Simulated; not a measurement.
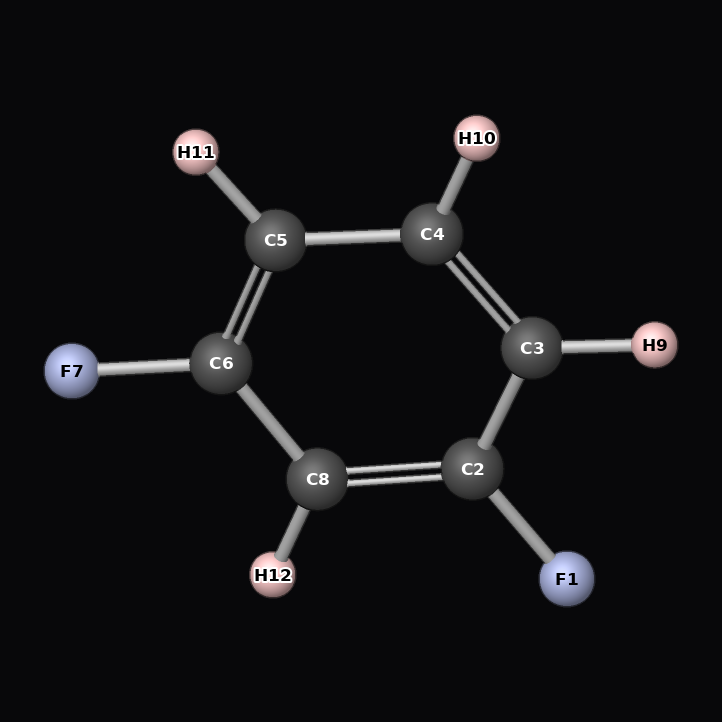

The questions are on Mulliken charges. The computed structure is the end point of a PBE-D4/def2-SVP optimisation. No frequency run is at hand to confirm it as a minimum. Properties computed with RKS PBE-D4/def2-SVP.

Question: Which atom carries the highest charge (most positive or least negative)?

Answer: C2, C6 (0.24 e).

Question: And the lowest?

Answer: F1, F7 (−0.16 e).

List the Mulliken charges.

```json
{"atom": "F1", "value (e)": "−0.16"}
{"atom": "C2", "value (e)": "0.24"}
{"atom": "C3", "value (e)": "−0.04"}
{"atom": "C4", "value (e)": "−0.01"}
{"atom": "C5", "value (e)": "−0.04"}
{"atom": "C6", "value (e)": "0.24"}
{"atom": "F7", "value (e)": "−0.16"}
{"atom": "C8", "value (e)": "−0.10"}
{"atom": "H9", "value (e)": "0.01"}
{"atom": "H10", "value (e)": "0.01"}
{"atom": "H11", "value (e)": "0.01"}
{"atom": "H12", "value (e)": "0.01"}
```

Mulliken values depend strongly on the basis set and can even reverse the polarity of a bond.

The run behind this (12 atoms in its input) took 13 s of wall time on 2 threads of AMD EPYC 7R13. Launch command: `dft run in.yaml --threads 2 --pin off --events-out ev --progress --plain --max-ram 22528MiB --backend cpu`. The host was shared, and the program was a development build.
